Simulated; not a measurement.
# The I–V curve of a NbC/WS2/TaN junction

Wanted: I(V) for NbC/WS2/TaN. The lower electrode is NbC rock salt(111), the upper one TaN rock salt(111); the barrier is WS2 2H layers (two layers in the relaxed core). In the first transport cell, after relaxation, the nearest pair of electrode and barrier is C–S at 3.21 Å, at a slant, too long for a bond, at the lower face and Ta–S at 2.47 Å, along the normal, at the upper one. A gap without bonds adds to the barrier. All share a net of side 3.182 Å, which strains the lower electrode by +0.0 %, the upper one by +1.8 % and the barrier by +0.4 %, against typed lattice constants near PBE's. The first steps treat the bulk electrodes alone.

Main program and level: unnamed code; PBE+D3(BJ) DFT, plane waves, PAW files, in the first sound run; inputs show where later runs differ.

## 1. The structure

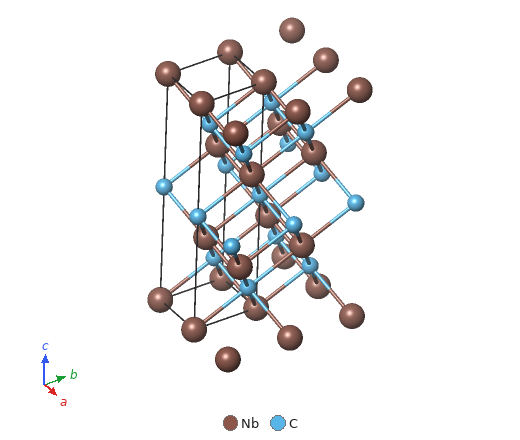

The starting structure, seen slightly off an axis (niobium brown, carbon blue). 2×2×1 cells are drawn. Bonds to atoms that aren't drawn are left out. Some periodic images of atoms are drawn too.

## 2. The strained electrode, electrode NbC rock salt(111)

The electrode is held to the junction's net and relaxed along the normal; its spacing is used for the ideal lead layers.

File input.yaml:

```yaml
crystal:
  lattice:
    - [3.182, 0.0, 0.0]
    - [-1.591, 2.7556928348, 0.0]
    - [0.0, 0.0, 7.7941952248]
  atoms:
    - { symbol: Nb, position: [0.0, 0.0, 0.0] }
    - { symbol: C, position: [0.3333333333, 0.6666666667, 0.1666666667] }
    - { symbol: Nb, position: [0.6666666667, 0.3333333333, 0.3333333333] }
    - { symbol: C, position: [0.0, 0.0, 0.5] }
    - { symbol: Nb, position: [0.3333333333, 0.6666666667, 0.6666666667] }
    - { symbol: C, position: [0.6666666667, 0.3333333333, 0.8333333333] }
kpoints:
  mp_grid: { grid: [12, 12, 4] }
scf:
  occupations: { method: fermi_dirac, width: 0.1 }
  max_iter: 150
hamiltonian:
  xc: pbe
  dispersion: d3bj
relax:
  f_tol: 0.01
  max_steps: 40
  cell: { fix: [a, b, angles] }
```

Run with:

```sh
$ dft run input.yaml --threads 4 --pin off --max-ram 16384MiB --backend cpu --events-out ev --progress --plain --runs-dir out
```

Numbers of over 12 decimals in the logs are rounded to 6 here.

The program printed:

```text
Engine: dft, aarch64-unknown-linux-gnu
Pseudopotentials: kind: paw
Pseudopotential: Nb, paw, valence charge 13, recommended cutoff 420 eV (normal), Nb.paw
Pseudopotential: C, paw, valence charge 4, recommended cutoff 420 eV (normal), C.paw
Functional definition: PBE
  parameter kappa = 0.804
  parameter beta = 0.066725
  exchange = pbe_x(kappa = kappa, mu = beta*pi^2/3)
  correlation = pbe_c(beta = beta)
Crystal: 6 atoms, lattice volume = 68.344 Å³
Basis set: ecut = 420 eV, 1359 PW (Γ), exchange–correlation on 48×48×108 points (8 copies of the dense FFT grid, shifted against one another)
Bands: 32, of which v1, the nominal top of the filled ones, is band 26 counted from 1 (25 counted from 0)
Symmetry: 36 space group operations
k-points: 69 of 576
Non-local potential: Nb, projectors of the file, l = 0: 3, l = 1: 2, l = 2: 2, l = 3: 1
Non-local potential: C, projectors of the file, l = 0: 2, l = 1: 2, l = 2: 1
PAW form: soft (Blöchl's): semilocal exchange-correlation on the pseudo side does not see the compensation charge
PAW one-centre angular grid: Nb, 590 points (default); XC on 64 Gauss nodes
PAW one-centre angular grid: C, 110 points (default); XC on 64 Gauss nodes
Initial density: superposition of atomic densities (neutral atoms: chi_scale 0, normalization atom), corrected by the library's trained network
Initial wavefunctions: pseudopotential atomic-orbital guess
Functional: x = pbe(κ = 0.804, μ = 0.219515), c = pbe(β = 0.066725)
SCF iter   1: F=—  HF=-14415.857578 eV  |F-HF|=—  |Δ(HF+E_count)|=         —  Δρ=4.45e-3  dr2=1.72e-2  ethr=1.77e-3  ⟨swp⟩=5.0  Hψ=8907  notcnv=0
preconditioner: auto → Kerker (q_TF=auto, 2.598 Å⁻¹)  [metal: Δε(μ)=0.003 eV  Ē_g=7.433 eV  σ=0.100 eV  W_gap=0.01  n_scr=24 (ndim 8)  ℏωp=23.3 eV  f_vac=0.000  D(μ)=2.22/eV (n_scr^D=24)]
SCF iter   2: F=—  HF=-14415.852987 eV  |F-HF|=—  |Δ(HF+E_count)|=   4.59e-3  Δρ=1.10e-3  dr2=5.20e-4  ethr=3.38e-5  ⟨swp⟩=2.1  Hψ=3340  notcnv=0
SCF iter   3: F=—  HF=-14415.853037 eV  |F-HF|=—  |Δ(HF+E_count)|=   4.92e-5  Δρ=5.28e-4  dr2=8.24e-5  ethr=1.02e-6  ⟨swp⟩=2.0  Hψ=2805  notcnv=0
SCF iter   4: F=—  HF=-14415.853126 eV  |F-HF|=—  |Δ(HF+E_count)|=   8.92e-5  Δρ=7.30e-5  dr2=2.35e-6  ethr=1.61e-7  ⟨swp⟩=2.9  Hψ=3810  notcnv=0
iter 5 did not close the SCF: its close was put off for the readings that it lacked (scf_convergence_deferred on its scf_iter line)
SCF iter   5: F=-14415.853127 eV  HF=-14415.853127 eV  |F-HF|=2.37e-9  |Δ(HF+E_count)|=   1.25e-6  Δρ=1.39e-5  dr2=6.54e-8  ethr=4.62e-9  ⟨swp⟩=2.2  Hψ=3046  notcnv=0
SCF iter   6: F=-14415.853127 eV  HF=-14415.853127 eV  |F-HF|=2.28e-9  |Δ(HF+E_count)|=   9.16e-9  Δρ=2.52e-6  dr2=4.92e-9  ethr=1.28e-10  ⟨swp⟩=1.4  Hψ=7033  notcnv=0
SCF 1 converged in 6 iterations: F = -14415.853127 eV  dr2 = 4.92e-9
  greatest PAW one-centre occupation: 0.998 electrons in one spin orbital (limit 2), on the Nb atom at site 4 (counted from 0), in its partial waves of l = 0
relax step   1: F+E_penalty+E_count = -14415.85312714 eV  Δ(F+E_penalty+E_count) = +0.000e0 eV  max|allowed force component| = 4.586e-26 eV/Å  Δτ_max = 0.0000 Å  P = -9.842 GPa  Ω = 68.344 Å³  fix = [a, b, alpha, beta, gamma]  reactions: a -9.780, b -9.780 GPa  (6 SCF iters, dr2 threshold 1.00e-7 eV, accepted)
Crystal: 6 atoms, lattice volume = 65.660 Å³
Basis set: ecut = 420 eV, 1321 PW (Γ), exchange–correlation on 48×48×108 points (8 copies of the dense FFT grid, shifted against one another)
Initial density: handed on by an earlier stage of this run
Initial wavefunctions: those handed on with the density
iter 1 solved again at ethr=1.41e-4 eV; its pass at ethr=3.10e-3 eV (dr2=7.20e-2 eV) is discarded
SCF iter   1: F=—  HF=-14415.866566 eV  |F-HF|=—  |Δ(HF+E_count)|=         —  Δρ=9.75e-3  dr2=7.52e-2  ethr=1.41e-4  ⟨swp⟩=1.3  Hψ=12105  notcnv=0
preconditioner: auto → Kerker (q_TF=auto, 2.616 Å⁻¹)  [metal: Δε(μ)=0.009 eV  Ē_g=7.672 eV  σ=0.100 eV  W_gap=0.02  n_scr=24 (ndim 8)  ℏωp=23.8 eV  f_vac=0.000  D(μ)=2.09/eV (n_scr^D=10)]
SCF iter   2: F=—  HF=-14415.850362 eV  |F-HF|=—  |Δ(HF+E_count)|=   1.62e-2  Δρ=2.57e-3  dr2=3.07e-3  ethr=1.41e-4  ⟨swp⟩=2.0  Hψ=3086  notcnv=0
SCF iter   3: F=—  HF=-14415.849966 eV  |F-HF|=—  |Δ(HF+E_count)|=   3.96e-4  Δρ=1.17e-3  dr2=5.27e-4  ethr=6.01e-6  ⟨swp⟩=2.1  Hψ=2845  notcnv=0
SCF iter   4: F=—  HF=-14415.849917 eV  |F-HF|=—  |Δ(HF+E_count)|=   4.91e-5  Δρ=1.47e-4  dr2=9.55e-6  ethr=1.03e-6  ⟨swp⟩=2.6  Hψ=3908  notcnv=0
SCF iter   5: F=-14415.849919 eV  HF=-14415.849919 eV  |F-HF|=1.04e-8  |Δ(HF+E_count)|=   1.81e-6  Δρ=2.11e-5  dr2=2.26e-7  ethr=1.18e-9  ⟨swp⟩=4.7  Hψ=7541  notcnv=0
SCF 2 converged in 5 iterations: F = -14415.849919 eV  dr2 = 2.26e-7
relax step   2: F+E_penalty+E_count = -14415.84991901 eV  Δ(F+E_penalty+E_count) = +3.208e-3 eV  max|allowed force component| = 1.272e-25 eV/Å  Δτ_max = 0.0000 Å  P = +2.201 GPa  Ω = 65.660 Å³  energy of the carried Pulay correction = +3.919e-3 eV  fix = [a, b, alpha, beta, gamma]  (5 SCF iters, dr2 threshold 6.00e-7 eV, rejected (line search))
Crystal: 6 atoms, lattice volume = 67.089 Å³
iter 1 solved again at ethr=4.07e-5 eV; its pass at ethr=3.10e-3 eV (dr2=2.07e-2 eV) is discarded
SCF iter   1: F=—  HF=-14415.901071 eV  |F-HF|=—  |Δ(HF+E_count)|=         —  Δρ=5.31e-3  dr2=2.31e-2  ethr=4.07e-5  ⟨swp⟩=1.3  Hψ=11446  notcnv=0
preconditioner: auto → Kerker (q_TF=auto, 2.606 Å⁻¹)  [metal: Δε(μ)=0.021 eV  Ē_g=7.492 eV  σ=0.100 eV  W_gap=0.05  n_scr=24 (ndim 8)  ℏωp=23.6 eV  f_vac=0.000  D(μ)=2.15/eV (n_scr^D=10)]
SCF iter   2: F=—  HF=-14415.896153 eV  |F-HF|=—  |Δ(HF+E_count)|=   4.92e-3  Δρ=1.39e-3  dr2=9.02e-4  ethr=4.07e-5  ⟨swp⟩=2.0  Hψ=3098  notcnv=0
SCF iter   3: F=—  HF=-14415.896041 eV  |F-HF|=—  |Δ(HF+E_count)|=   1.12e-4  Δρ=6.48e-4  dr2=1.69e-4  ethr=1.77e-6  ⟨swp⟩=2.2  Hψ=2888  notcnv=0
SCF iter   4: F=—  HF=-14415.896026 eV  |F-HF|=—  |Δ(HF+E_count)|=   1.56e-5  Δρ=8.33e-5  dr2=3.01e-6  ethr=3.31e-7  ⟨swp⟩=2.8  Hψ=4017  notcnv=0
SCF iter   5: F=—  HF=-14415.896040 eV  |F-HF|=—  |Δ(HF+E_count)|=   1.42e-5  Δρ=9.58e-6  dr2=3.69e-8  ethr=5.89e-9  ⟨swp⟩=2.5  Hψ=3618  notcnv=0
SCF iter   6: F=—  HF=-14415.896040 eV  |F-HF|=—  |Δ(HF+E_count)|=   1.83e-8  Δρ=2.36e-6  dr2=2.73e-9  ethr=7.23e-11  ⟨swp⟩=2.1  Hψ=3891  notcnv=0
SCF iter   7: F=—  HF=-14415.896040 eV  |F-HF|=—  |Δ(HF+E_count)|=  7.13e-10  Δρ=4.08e-7  dr2=6.37e-11  ethr=5.34e-12  ⟨swp⟩=2.2  Hψ=2931  notcnv=0
SCF iter   8: F=-14415.896040 eV  HF=-14415.896040 eV  |F-HF|=1.82e-12  |Δ(HF+E_count)|=  3.82e-11  Δρ=5.25e-8  dr2=1.15e-12  ethr=1.00e-12  ⟨swp⟩=3.9  Hψ=6512  notcnv=0
SCF 3 converged in 8 iterations: F = -14415.896040 eV  dr2 = 1.15e-12
relax step   3: F+E_penalty+E_count = -14415.89603992 eV  Δ(F+E_penalty+E_count) = -4.291e-2 eV  max|allowed force component| = 5.044e-27 eV/Å  Δτ_max = 0.0000 Å  P = -4.536 GPa  Ω = 67.089 Å³  energy of the carried Pulay correction = +1.813e-3 eV  fix = [a, b, alpha, beta, gamma]  reactions: a -6.604, b -6.604 GPa  (8 SCF iters, accepted)
[...]
relax step   4: F+E_penalty+E_count = -14415.89617567 eV  Δ(F+E_penalty+E_count) = -1.357e-4 eV  max|allowed force component| = 2.401e-26 eV/Å  Δτ_max = 0.0000 Å  P = -4.316 GPa  Ω = 67.040 Å³  energy of the carried Pulay correction = +1.885e-3 eV  fix = [a, b, alpha, beta, gamma]  reactions: a -6.470, b -6.470 GPa  (3 SCF iters, dr2 threshold 4.03e-7 eV, accepted)
[...]
relax step   5: F+E_penalty+E_count = -14415.89453428 eV  Δ(F+E_penalty+E_count) = +1.641e-3 eV  max|allowed force component| = 2.705e-26 eV/Å  Δτ_max = 0.0000 Å  P = -4.342 GPa  Ω = 67.040 Å³  fix = [a, b, alpha, beta, gamma]  reactions: a -6.482, b -6.482 GPa  stress off target by 6.14e-2 GPa on what of the cell is left free  SCF on the basis re-selected at this cell (its energy is not comparable with the rows above)  (5 SCF iters)
[...]
relax step   6: F+E_penalty+E_count = -14415.89454749 eV  Δ(F+E_penalty+E_count) = -1.321e-5 eV  max|allowed force component| = 2.646e-26 eV/Å  Δτ_max = 0.0000 Å  P = -4.307 GPa  Ω = 67.032 Å³  energy of the carried Pulay correction = +1.173e-5 eV  fix = [a, b, alpha, beta, gamma]  reactions: a -6.461, b -6.461 GPa  (3 SCF iters, dr2 threshold 9.42e-9 eV, accepted)
iter 1 solved again at ethr=3.45e-8 eV; its pass at ethr=3.10e-3 eV (dr2=1.76e-5 eV) is discarded
SCF iter   1: F=—  HF=-14415.894524 eV  |F-HF|=—  |Δ(HF+E_count)|=         —  Δρ=3.50e-6  dr2=4.85e-9  ethr=3.45e-8  ⟨swp⟩=3.0  Hψ=15002  notcnv=0
SCF iter   2: F=—  HF=-14415.894536 eV  |F-HF|=—  |Δ(HF+E_count)|=   1.21e-5  Δρ=2.00e-6  dr2=1.64e-9  ethr=9.51e-12  ⟨swp⟩=2.6  Hψ=4157  notcnv=0
SCF iter   3: F=-14415.894536 eV  HF=-14415.894536 eV  |F-HF|=7.28e-12  |Δ(HF+E_count)|=  1.18e-10  Δρ=3.92e-7  dr2=5.65e-11  ethr=1.00e-12  ⟨swp⟩=2.9  Hψ=8840  notcnv=0
SCF 7 converged in 3 iterations: F = -14415.894536 eV  dr2 = 5.65e-11
relax step   7: F+E_penalty+E_count = -14415.89453638 eV  Δ(F+E_penalty+E_count) = +1.111e-5 eV  max|allowed force component| = 1.430e-26 eV/Å  Δτ_max = 0.0000 Å  P = -4.307 GPa  Ω = 67.032 Å³  fix = [a, b, alpha, beta, gamma]  reactions: a -6.461, b -6.461 GPa  stress off target by 1.25e-4 GPa on what of the cell is left free  SCF on the basis re-selected at this cell (its energy is not comparable with the rows above)  (3 SCF iters)
basis re-selected at this cell: Δ(F+E_penalty+E_count) = +1.111e-5 eV, ΔP = +0.000 GPa vs the last step (what re-selecting the basis moved, of the pressure what is left beyond the Pulay correction that the steps carried, after the strain that the cell walked since its last selection, with what the two solves' SCF thresholds leave and, on support functions, any second-order correction that the steps lacked; it is no m [...]
SCF converged after 3 iterations
Free energy (F): -14415.894536 eV
Harris-Foulkes:  -14415.894536 eV  (|F-HF|=7.28e-12)
Internal energy: -14415.823140 eV  (E = F + TS)
E sigma→0 (E₀):  -14415.858838 eV
Entropy (-TS):   -0.071397 eV (-11.899 meV/atom)
Fermi energy:    18.786778 eV
--- Per-component energies (eV) ---
  E_band       = -99.567837
  E_kinetic    = 1453.967871
  E_local      = -2103.605623  (includes V_loc(G=0)·N_el)
  E_nonlocal   = 431.472892
  E_hartree    = 640.139696
  E_xc         = -675.705979
  E_vxc        = -824.234122  (∫ρ·V_xc dr)
  E_paw        = -9514.010692  (= ΣΔE_a)
  E_vpaw       = -337.448128  (= ΣTr[D̂ρ^β])
  E_aug_tail   = 0.000047  (compensation charges beyond the density's cutoff)
  E_ewald      = -4645.147121
  E_disp       = -2.934230  (pairwise vdW)
  E_smearing   = -0.071397  (= −TS)
  E_closure    = -0.000000  (closes the sum)
  Σ components = -14415.894536   (vs F -14415.894536, Δ=0.00e0)
--- Forces (eV/Å), atoms counted from 1 ---
  atom   1  Nb     0.00000000     0.00000000     0.00000000
  atom   2  C      0.00000000     0.00000000     0.00000000
  atom   3  Nb     0.00000000     0.00000000    -0.00000000
  atom   4  C      0.00000000     0.00000000     0.00000000
  atom   5  Nb     0.00000000     0.00000000     0.00000000
  atom   6  C     -0.00000000     0.00000000    -0.00000000
  max |Σ_I F_I| component: 1.98e-26 eV/Å
--- Stress (GPa, compression-positive) ---
       -6.460762       0.000000      -0.000000
       -0.000000      -6.460762      -0.000000
       -0.000000      -0.000000       0.000125
  P = ⅓ Tr σ = -4.3071 GPa (-43.071 kbar)
--- Relaxed structure (5 steps of the walk, 4 accepted, 2 SCFs on fresh bases) ---
  F+E_penalty+E_count = -14415.89453638 eV   max|allowed force component| = 1.430e-26 eV/Å   (the final SCF, on the basis selected at the relaxed cell)
  cell:  # Å, volume = 67.0318 Å³
    - [3.182000, 0, 0]
    - [-1.591000, 2.755693, 0]
    - [0, 0, 7.644511]
  atoms:
    - { symbol: Nb, position: [0, 0, 0] }
    - { symbol: C, position: [0.333333, 0.666667, 0.166667] }
    - { symbol: Nb, position: [0.666667, 0.333333, 0.333333] }
    - { symbol: C, position: [0, 0, 0.5] }
    - { symbol: Nb, position: [0.333333, 0.666667, 0.666667] }
    - { symbol: C, position: [0.666667, 0.333333, 0.833333] }
```

It took 12 s on 4 threads of Arm Neoverse V1, shared host; peak memory 0.45 GiB; 44 s of CPU time.

Relaxation path:

```csv
step,energy less that of the first step (eV),largest force component (eV/Å),pressure (GPa),volume (Å³)
1,0.0000,0.0000,-9.84,68.34
2,0.0032,0.0000,2.20,65.66
3,-0.0429,0.0000,-4.54,67.09
4,-0.0430,0.0000,-4.32,67.04
5*,-0.0414,0.0000,-4.34,67.04
6,-0.0414,0.0000,-4.31,67.03
7*,-0.0414,0.0000,-4.31,67.03
```

Relaxation steps marked * repeat the geometry before them on a plane-wave basis chosen anew for their cell, so energy and pressure can jump there. Relaxation step 2 was tried and not accepted.

The run keeps the 36 symmetry operations that it works with, so distortions that break them were not tested.

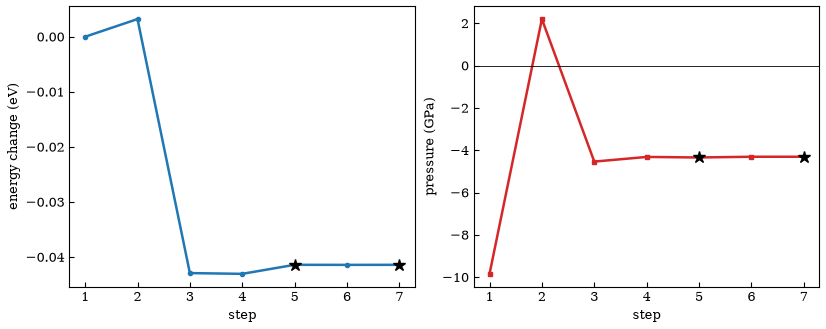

Energy and pressure along the relaxation. Stars mark steps on a basis chosen anew.

```csv
cell as run,before,after,change
a (Å),3.182,3.182,-0.0 %
b (Å),3.182,3.182,-0.0 %
c (Å),7.794,7.645,-1.9 %
volume (Å³/atom),11.39,11.17,-1.9 %
```

The relaxed structure:

```cif
data_structure
_symmetry_space_group_name_H-M 'P 1'
_symmetry_Int_Tables_number 1
_cell_length_a 3.1820
_cell_length_b 3.1820
_cell_length_c 7.6445
_cell_angle_alpha 90.000
_cell_angle_beta 90.000
_cell_angle_gamma 120.000
_cell_volume 67.03
loop_
_atom_site_label
_atom_site_type_symbol
_atom_site_fract_x
_atom_site_fract_y
_atom_site_fract_z
_atom_site_occupancy
Nb1 Nb 0.00000 0.00000 0.00000 1
C2 C 0.33333 0.66667 0.16667 1
Nb3 Nb 0.66667 0.33333 0.33333 1
C4 C 0.00000 0.00000 0.50000 1
Nb5 Nb 0.33333 0.66667 0.66667 1
C6 C 0.66667 0.33333 0.83333 1
```

This step gave:

```
free energy  : -14415.8945 eV
Fermi energy : 18.79 eV
pressure     : -4.307 GPa
```

The cell shrank by 1.9 % in volume.

(Part 1 of 6 ends here.)

[Logs are printed without paths, hosts, clocks, repeated set-up lines and the standing remarks that a program may print on its own settings, such as how far it seeks lower states.]

[Hosts, paths, dates, database ids (printed as entryN), source tags and the programs' standing remarks are cut or masked in the printed files.]
